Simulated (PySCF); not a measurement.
Atomic calculation, with input and output: C

System: C, configuration 1s2 2s1 2p2 3s1, multiplicity 5.
Method: unrestricted LC-wPBE, dyall-acv3z, non-relativistic, point nucleus (PySCF).

## The input
```python
from pyscf import gto, scf, dft, mp, cc
import basis_set_exchange as bse
mol = gto.M(atom="C 0 0 0", charge=0, spin=4, symmetry="D2h",
            basis=gto.basis.parse(bse.get_basis("dyall-acv3z", elements=["C"], fmt="nwchem")))
mf = dft.UKS(mol, xc="LC_WPBE")
mf.irrep_nelec = {'Ag': (3, 1), 'B1u': (1, 0), 'B2u': (1, 0)}
mf.kernel()
```

The script is an equivalent of what the driver set up; the driver started from orbitals of its own, so the log can be shorter than this script's would be, and it computed the properties (radii, ⟨L²⟩, response) afterwards. It held the occupations shell by shell, which the script's counts by irreducible representation don't always enforce.

## Output (extracts)
```
damping factor = 0
level_shift factor = 0
DIIS = <class 'pyscf.scf.diis.CDIIS'>
diis_start_cycle = 1
diis_space = 10
diis_damp = 0
SCF conv_tol = 1e-09
SCF conv_tol_grad = None
number electrons alpha = 5  beta = 1
XC functionals = LC_WPBE
    O. A. Vydrov and G. E. Scuseria.,  J. Chem. Phys. 125, 234109 (2006)
cycle= 1 E= -37.3533316301835  delta_E= -0.0034  |g|= 0.0118  |ddm|= 0.143
cycle= 2 E= -37.3533962628308  delta_E= -6.46e-05  |g|= 0.00202  |ddm|= 0.0286
cycle= 3 E= -37.3534044459222  delta_E= -8.18e-06  |g|= 0.000609  |ddm|= 0.00896
cycle= 4 E= -37.3534059740741  delta_E= -1.53e-06  |g|= 0.000189  |ddm|= 0.00486
cycle= 5 E= -37.3534061647906  delta_E= -1.91e-07  |g|= 2.63e-05  |ddm|= 0.0024
cycle= 6 E= -37.3534061678706  delta_E= -3.08e-09  |g|= 2.75e-06  |ddm|= 0.000305
cycle= 7 E= -37.3534061678863  delta_E= -1.56e-11  |g|= 4.7e-07  |ddm|= 4.03e-05
converged SCF energy = -37.3534061678863  <S^2> = 6.0000049  2S+1 = 5.0000019
```

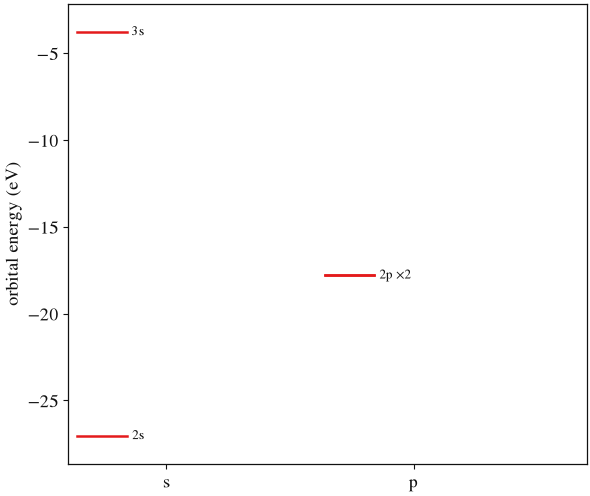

**Figure 1.** Orbital energies of the mean field, from the top down to −27.0 eV, by angular momentum, α spin at the left of each column and β at the right; ×n counts the orbitals under one label. Empty levels that the record names by l alone aren't drawn. The highest filled orbital is 3s α at −3.77 eV, the lowest empty one p α at −7.73 eV.

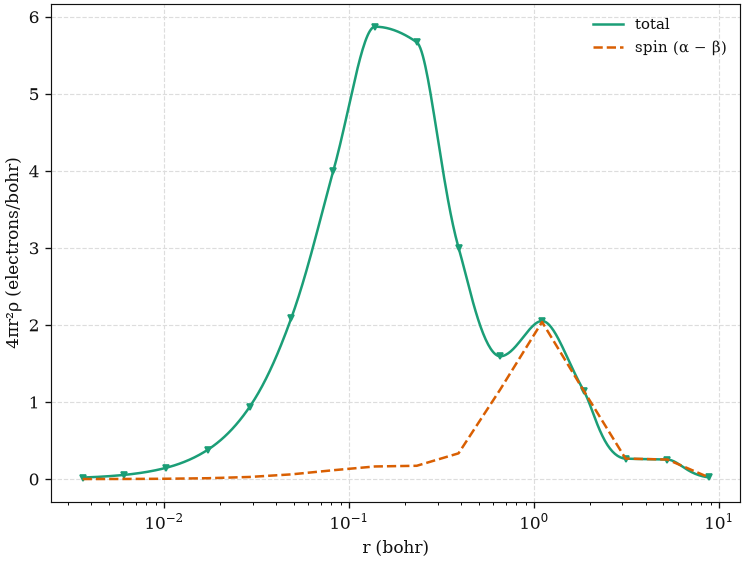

**Figure 2.** Spherically averaged radial density 4πr²ρ of the mean field and its spin part; markers are the stored points, which are sparse, and the line is a monotone interpolation between them. The largest stored value is 5.87 electrons/bohr at r = 0.14 bohr. Root-mean-square radii of the shells: 1s 0.315, 2s 1.58, 2p 1.66, 3s 5.36 bohr.

## Results in brief

```tsv
quantity	value
outcome	converged
total energy	−37.353406 hartree
kinetic energy	37.291584 hartree
⟨S²⟩	6.000
⟨L²⟩	2.01
SCF iterations	7
hardware	1 CPU thread, shared host
CPU time	0.77 s (integrals apart)
```

## Remarks

The driver held the occupations shell by shell, and empty p levels lie below the filled 3s. This is not the ground configuration of the species.
